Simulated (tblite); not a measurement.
# Geometry relaxation of C$_{3}$H$_{2}$O$_{2}$ (charge +1)

C$_{3}$H$_{2}$O$_{2}$, charge +1, multiplicity 2, computed with GFN2-xTB geometry optimisation, gas phase (tblite 0.8.0).

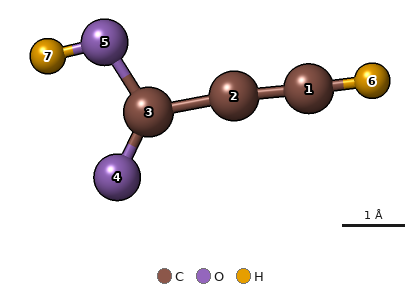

Figure 1. The input geometry (ball-and-stick view, seen on its broad side; atoms are numbered from 1 in the order of the input). Bond lengths as drawn: C–C 1.23 to 1.43 Å, C–H 1.05 Å, C–O 1.18 to 1.35 Å and H–O 0.96 Å.

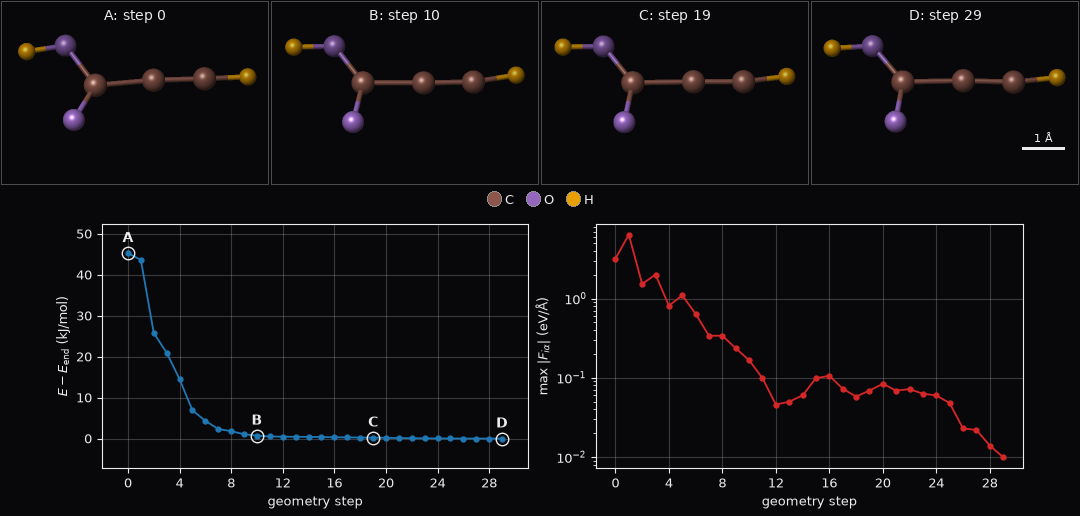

Figure 2. Frames of the relaxation (ball-and-stick view, seen at a tilt) above the curves, on which the letters mark them (steps are counted from 0).

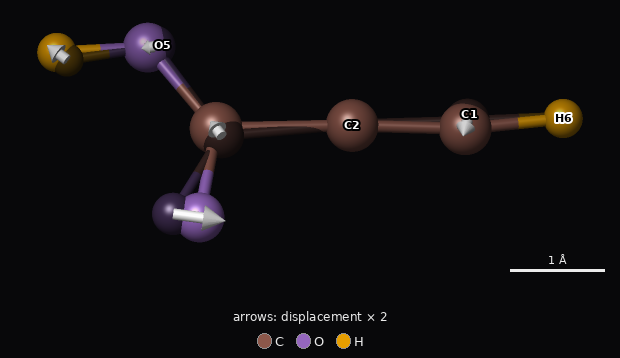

Figure 3. Start (faint) and end (solid) with the displacements as white arrows, magnified 2 times (ball-and-stick view, seen at a tilt). The two geometries are laid on each other by the best rigid fit. The largest move after the best rigid fit is that of O4, 0.28 Å. Largest moves by element: O 0.28 Å, H 0.14 Å, C 0.12 Å. Distances before and after: C3–O5 1.349 → 1.260 Å, C2–C3 1.428 → 1.463 Å, C3–O4 1.184 → 1.212 Å, C1–C2 1.233 → 1.211 Å. Among the angles that change: C2–C3–O4 126.5° → 103.7°, O4–C3–O5 121.8° → 136.1°, C3–O5–H7 108.7° → 117.8°. After 29 geometry steps the energy has fallen by 45.3 kJ/mol. The largest force component goes from 3.2 to 0.01 eV/Å. (Atoms are counted from 1 in the order of the input.)

The input and output of the run follow.

The input
```
{"job": {"kind": "relax", "xc": "GFN2-xTB", "basis": "xTB"}, "charge": 1, "multiplicity": 2}
C      1.936800     0.168200     0.001300
C      0.718700    -0.007100     0.081400
C     -0.665200    -0.319500     0.244700
O     -1.116900    -1.364200     0.572100
O     -1.453200     0.733700    -0.055800
H      2.968600     0.340800    -0.089500
H     -2.372300     0.467100     0.036400
```

The first line tells a small driver script what to run in tblite; the rest is the geometry in Å.

Command:
```bash
OMP_NUM_THREADS=1 python <driver script> task.json out
```

Output
```
step      E/eV     max force
  0    -405.62797    3.778
  1    -405.64507    6.447
  2    -405.82997    1.833
  3    -405.87987    2.154
  4    -405.94670    0.893
  5    -406.02597    1.415
  6    -406.05218    0.779
  7    -406.07309    0.370
  8    -406.07844    0.371
  9    -406.08622    0.248
 10    -406.08982    0.194
 11    -406.09190    0.115
 12    -406.09238    0.063
 13    -406.09261    0.053
 14    -406.09285    0.070
 15    -406.09326    0.107
 16    -406.09374    0.112
 17    -406.09415    0.079
 18    -406.09447    0.066
 19    -406.09480    0.073
 20    -406.09524    0.086
 21    -406.09574    0.085
 22    -406.09618    0.078
 23    -406.09652    0.067
 24    -406.09679    0.063
 25    -406.09696    0.050
 26    -406.09705    0.033
 27    -406.09709    0.022
 28    -406.09711    0.016
 29    -406.09712    0.010
```

Trajectory as extended XYZ (Å, eV, eV/Å), 15 of the 30 frames kept, from step=0 to step=29
```
7
Properties=species:S:1:pos:R:3:forces:R:3 step=0 energy=-405.62797
C     1.9368    0.1682    0.0013   -2.5800  -0.5900   0.1990
C     0.7187   -0.0071    0.0814    2.7010  -0.2180   0.0870
C    -0.6652   -0.3195    0.2447   -1.7690   3.1780  -1.0210
O    -1.1169   -1.3642    0.5721    0.2780  -1.5190   0.4760
O    -1.4532    0.7337   -0.0558    1.6930  -1.3700   0.3820
H     2.9686    0.3408   -0.0895    0.6230   0.3190  -0.1070
H    -2.3723    0.4671    0.0364   -0.9450   0.2000  -0.0160
7
Properties=species:S:1:pos:R:3:forces:R:3 step=2 energy=-405.82997
C     1.9330    0.1619    0.0022   -1.3770  -0.5580   0.1800
C     0.7272   -0.0232    0.0883    1.2110  -0.6030   0.2340
C    -0.7039   -0.2695    0.2280   -0.0720  -1.4040   0.3440
O    -1.0992   -1.3823    0.5776    1.4220   0.7680  -0.2670
O    -1.4259    0.7102   -0.0493   -1.5260   0.9770  -0.2800
H     2.9747    0.3478   -0.0915    0.1590   0.2950  -0.0930
H    -2.3894    0.4741    0.0354    0.1830   0.5240  -0.1190
7
Properties=species:S:1:pos:R:3:forces:R:3 step=4 energy=-405.94670
C     1.9249    0.1490    0.0054   -0.0240  -0.3260   0.0830
C     0.7338   -0.0475    0.0982   -0.0380  -0.4890   0.2040
C    -0.7150   -0.2765    0.2277   -0.2070   0.6630  -0.2340
O    -1.0586   -1.3778    0.5753    0.8120  -0.3630   0.0840
O    -1.4513    0.7249   -0.0538    0.1900  -0.0090  -0.0290
H     2.9745    0.3571   -0.0942   -0.2080   0.1980  -0.0520
H    -2.3918    0.4898    0.0321   -0.5240   0.3270  -0.0560
7
Properties=species:S:1:pos:R:3:forces:R:3 step=6 energy=-406.05218
C     1.9184    0.1154    0.0136    0.3550  -0.1320   0.0360
C     0.7343   -0.1037    0.1217   -0.4750   0.1020  -0.0200
C    -0.7364   -0.2494    0.2148    0.3770  -0.6410   0.2320
O    -0.9643   -1.3905    0.5764    0.3730   0.5750  -0.2120
O    -1.4714    0.7384   -0.0599   -0.0130  -0.1510   0.0050
H     2.9611    0.3792   -0.1002   -0.3970  -0.0300   0.0180
H    -2.4252    0.5297    0.0242   -0.2200   0.2770  -0.0590
7
Properties=species:S:1:pos:R:3:forces:R:3 step=8 energy=-406.07844
C     1.9173    0.0937    0.0198   -0.1200  -0.1420   0.0600
C     0.7286   -0.1135    0.1269    0.0910   0.3400  -0.1180
C    -0.7274   -0.2490    0.2149   -0.1020   0.1030  -0.0040
O    -0.9186   -1.3878    0.5730    0.0530  -0.2120   0.0530
O    -1.4789    0.7316   -0.0606    0.0850  -0.1880   0.0350
H     2.9400    0.3859   -0.1017   -0.0410  -0.0250   0.0050
H    -2.4444    0.5581    0.0183    0.0350   0.1240  -0.0300
7
Properties=species:S:1:pos:R:3:forces:R:3 step=10 energy=-406.08982
C     1.9164    0.0739    0.0268    0.0010  -0.0210   0.0130
C     0.7227   -0.0897    0.1197   -0.0640   0.1260  -0.0330
C    -0.7261   -0.2529    0.2183   -0.1460  -0.1270   0.0150
O    -0.8926   -1.3981    0.5741    0.0470  -0.0590   0.0270
O    -1.4801    0.7185   -0.0595    0.0000   0.1010  -0.0200
H     2.9259    0.3861   -0.1018    0.1670  -0.0110  -0.0050
H    -2.4497    0.5813    0.0130   -0.0040  -0.0100   0.0030
7
Properties=species:S:1:pos:R:3:forces:R:3 step=12 energy=-406.09238
C     1.9166    0.0691    0.0289    0.0360   0.0380  -0.0100
C     0.7192   -0.0747    0.1151   -0.0250   0.0010   0.0030
C    -0.7312   -0.2584    0.2196   -0.0070  -0.0320  -0.0130
O    -0.8875   -1.4041    0.5758    0.0290   0.0260   0.0000
O    -1.4799    0.7173   -0.0593   -0.0370   0.0220   0.0040
H     2.9291    0.3840   -0.1016    0.0420  -0.0460   0.0110
H    -2.4497    0.5859    0.0120   -0.0370  -0.0100   0.0040
7
Properties=species:S:1:pos:R:3:forces:R:3 step=15 energy=-406.09326
C     1.9178    0.0743    0.0280   -0.0580   0.0030   0.0030
C     0.7191   -0.0717    0.1143    0.0580   0.0230  -0.0210
C    -0.7338   -0.2587    0.2168    0.0410   0.0990  -0.0010
O    -0.8831   -1.4033    0.5766    0.0070  -0.0050  -0.0090
O    -1.4851    0.7181   -0.0581   -0.0070  -0.0690   0.0080
H     2.9369    0.3759   -0.0995   -0.0320  -0.0430   0.0160
H    -2.4552    0.5845    0.0126   -0.0100  -0.0070   0.0050
7
Properties=species:S:1:pos:R:3:forces:R:3 step=17 energy=-406.09415
C     1.9182    0.0796    0.0274   -0.0430  -0.0310   0.0070
C     0.7190   -0.0642    0.1112    0.0170   0.0260  -0.0230
C    -0.7332   -0.2554    0.2143    0.0110   0.0730   0.0280
O    -0.8723   -1.4015    0.5763    0.0160   0.0040  -0.0200
O    -1.4935    0.7146   -0.0565    0.0120  -0.0110  -0.0200
H     2.9430    0.3617   -0.0955   -0.0330  -0.0160   0.0110
H    -2.4646    0.5843    0.0134    0.0210  -0.0450   0.0160
7
Properties=species:S:1:pos:R:3:forces:R:3 step=19 energy=-406.09480
C     1.9174    0.0806    0.0276    0.0310  -0.0380   0.0030
C     0.7180   -0.0566    0.1074   -0.0550   0.0110   0.0020
C    -0.7316   -0.2503    0.2150   -0.0230  -0.0220   0.0100
O    -0.8635   -1.3991    0.5746    0.0270   0.0370  -0.0130
O    -1.4987    0.7122   -0.0569   -0.0030   0.0690  -0.0230
H     2.9443    0.3510   -0.0921    0.0030   0.0050   0.0030
H    -2.4693    0.5812    0.0150    0.0190  -0.0630   0.0200
7
Properties=species:S:1:pos:R:3:forces:R:3 step=21 energy=-406.09574
C     1.9162    0.0795    0.0279    0.0690  -0.0410   0.0000
C     0.7151   -0.0449    0.1020   -0.0430   0.0070   0.0280
C    -0.7310   -0.2405    0.2157   -0.0210  -0.0620  -0.0540
O    -0.8505   -1.3928    0.5710    0.0090   0.0530   0.0100
O    -1.5062    0.7136   -0.0592   -0.0250   0.0650   0.0120
H     2.9469    0.3351   -0.0866    0.0170   0.0180  -0.0050
H    -2.4740    0.5691    0.0197   -0.0060  -0.0410   0.0090
7
Properties=species:S:1:pos:R:3:forces:R:3 step=23 energy=-406.09652
C     1.9168    0.0762    0.0281    0.0070  -0.0390   0.0060
C     0.7131   -0.0348    0.0990    0.0430   0.0190   0.0150
C    -0.7318   -0.2318    0.2120    0.0160   0.0160  -0.0630
O    -0.8395   -1.3847    0.5687   -0.0250   0.0120   0.0170
O    -1.5143    0.7178   -0.0602   -0.0200  -0.0250   0.0330
H     2.9508    0.3216   -0.0818    0.0030   0.0170  -0.0060
H    -2.4786    0.5547    0.0247   -0.0240   0.0000  -0.0030
7
Properties=species:S:1:pos:R:3:forces:R:3 step=25 energy=-406.09696
C     1.9187    0.0716    0.0287   -0.0220  -0.0210   0.0080
C     0.7135   -0.0292    0.0987    0.0480   0.0120  -0.0100
C    -0.7315   -0.2280    0.2068    0.0150   0.0450   0.0040
O    -0.8352   -1.3798    0.5685   -0.0230  -0.0150  -0.0010
O    -1.5194    0.7191   -0.0589   -0.0030  -0.0380   0.0060
H     2.9528    0.3171   -0.0801    0.0040   0.0090  -0.0040
H    -2.4824    0.5482    0.0268   -0.0200   0.0080  -0.0020
7
Properties=species:S:1:pos:R:3:forces:R:3 step=27 energy=-406.09709
C     1.9197    0.0690    0.0294    0.0090  -0.0040   0.0030
C     0.7143   -0.0263    0.0979    0.0010  -0.0030  -0.0060
C    -0.7306   -0.2263    0.2060   -0.0040   0.0020   0.0220
O    -0.8342   -1.3784    0.5682   -0.0030   0.0000  -0.0080
O    -1.5214    0.7181   -0.0584   -0.0060   0.0020  -0.0090
H     2.9533    0.3160   -0.0797    0.0090   0.0040  -0.0030
H    -2.4846    0.5469    0.0273   -0.0060  -0.0010   0.0000
7
Properties=species:S:1:pos:R:3:forces:R:3 step=29 energy=-406.09712
C     1.9203    0.0682    0.0296    0.0100   0.0010   0.0000
C     0.7146   -0.0257    0.0974   -0.0080  -0.0030   0.0010
C    -0.7305   -0.2254    0.2069   -0.0030  -0.0070   0.0040
O    -0.8342   -1.3780    0.5676    0.0010   0.0030  -0.0020
O    -1.5222    0.7179   -0.0588   -0.0030   0.0070  -0.0010
H     2.9539    0.3158   -0.0797    0.0030   0.0010  -0.0020
H    -2.4854    0.5462    0.0275   -0.0010  -0.0010  -0.0010
```

Results in brief

| quantity | value |
| --- | --- |
| outcome | converged |
| total energy | −406.0971 eV |
| hardware | 1 CPU thread, shared host |
| peak memory | 0.33 GiB |

Run time: the GFN2-xTB geometry optimisation behind this (7 atoms in its input) took 0.1 s (wall time) on one thread of Arm Neoverse V1. The machine was shared, so the time is rough.
